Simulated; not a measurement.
## CuSb2 (built on the sites of a database entry of Sb2Au): heat capacity C_V against temperature, fitted and tested on a withheld row

System: CuSb2 (built on the sites of a database entry of Sb2Au), 2 Sb and 1 Cu in the cell, space group Fm-3m. Cell as run: a = 4.596, b = 4.596, c = 4.596 Å, angles 60.0, 60.0, 60.0°, 3 atoms. From the study “CuSb2 (built on the sites of a database entry of Sb2Au): phonons and vibrational spectra”.

Method: DFT PBEsol, scalar-relativistic, plane waves, PAW. Settings shared by all rows: cutoff 420 eV, 10×10×10 k-mesh, 2×2×2 q-mesh, Methfessel-Paxton occupations, smearing width 0.15 eV. The program's warnings: eigensolver not converged. The phonon runs are without spin polarisation, although the cell has an odd electron count. Spin-orbit coupling is left out, which can matter for the heavy elements here. A phonon run warned that its eigensolver left some bands unconverged in a pass. The starting cell was built on a prototype and not taken from a measurement, so the phase need not exist. These are harmonic frequencies at zero temperature: anharmonic shifts, linewidths and thermal expansion are left out.

Harmonic thermodynamic functions per atom, from the density of states. Interpolated from a 2×2×2 q mesh.

The table, with one value held back:

| temperature (K) | heat capacity C_V (J/mol-atom/K) |
| --- | --- |
| 0 | 0.00 |
| 50 | 14.87 |
| 100 | 21.59 |
| 200 | 24.03 |
| 300 | 24.53 |
| 400 | 24.71 |
| 500 | 24.79 |
| 600 | 24.84 |
| 700 | 24.86 |
| 800 | 24.88 |
| 900 | 24.90 |
| 1000 | ? |

**Question.** What heat capacity C_V should the row at temperature = 1000 K hold? Fit a suitable law to the other rows.

**Law.** At high temperature the harmonic heat capacity approaches 3R as C_V = 3R (1 − Θ²/20T² + b/T⁴), a parabola in 1/T², with Θ the second-moment Debye temperature. Only rows above 0.85 × 3R are used. In symbols, C_V = c0 + c1 w + c2 w², w = 10⁴/T², with heat capacity C_V in J/mol-atom/K.

**Fit.** Least squares on 9 rows gives c0 = 24.9409, c1 = -3.7412 and c2 = 0.39024.

| temperature (K) | w | computed | fit | computed − fit |
| --- | --- | --- | --- | --- |
| 100 | 1 | 21.59 | 21.590 | 0.000 |
| 200 | 0.25 | 24.03 | 24.030 | 0.000 |
| 300 | 0.11111 | 24.53 | 24.530 | 0.000 |
| 400 | 0.0625 | 24.71 | 24.709 | 0.001 |
| 500 | 0.04 | 24.79 | 24.792 | -0.002 |
| 600 | 0.027778 | 24.84 | 24.837 | 0.003 |
| 700 | 0.020408 | 24.86 | 24.865 | -0.005 |
| 800 | 0.015625 | 24.88 | 24.883 | -0.003 |
| 900 | 0.012346 | 24.90 | 24.895 | 0.005 |

The intercept, 24.94, stands against 3R = 24.94 J/(mol K). From the linear term, Θ = √(−20 × 10⁴ c1 / c0) = 173 K.

**Prediction.** At temperature = 1000 K, w = 0.01, so the law predicts 24.904 J/mol-atom/K. The computed value is 24.90 J/mol-atom/K, within one unit of its last digit of the prediction. The row lies beyond the fitted rows, so this is an extrapolation. The miss is of the size of the rounding of the printed values.

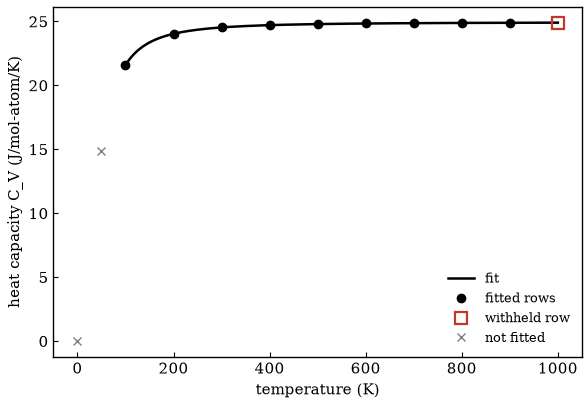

The rows, the fitted law and the withheld row.

The run (DFPT phonons, PBEsol, CuSb2, 3 atoms, k-mesh 10×10×10, cutoff 420 eV, q-mesh 2×2×2) took 1.7 min on 4 threads of Arm Neoverse V1, shared host.

[Hosts, paths, dates, database ids (printed as entryN), source tags and the programs' standing remarks are cut or masked in the printed files.]
